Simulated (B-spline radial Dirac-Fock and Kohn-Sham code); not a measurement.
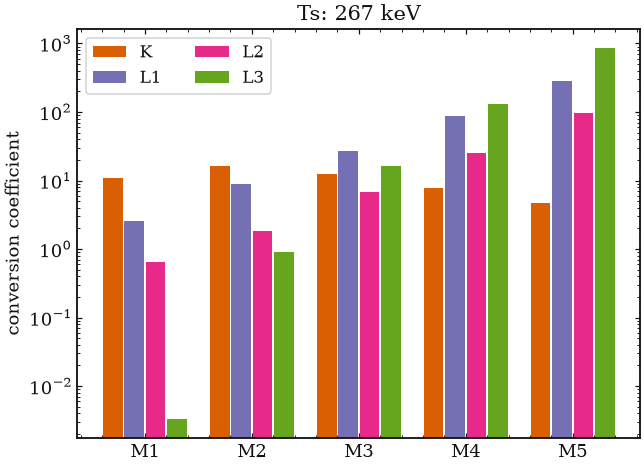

Fig. 1. Internal conversion coefficients by shell for magnetic multipoles at a transition energy of 267 keV (K and L shells). The figure is for tennessine (Z = 117). Computed with a B-spline radial atomic code: a Dirac–Hartree–Slater potential of the neutral atom, no hole, surface-current nucleus.

The shells shown sum to 14.2 (M1), 27.8 (M2), 62.6 (M3), 253 (M4), 1250 (M5). The largest bar is K for M1, K for M2, L1 for M3, L3 for M4, L3 for M5.
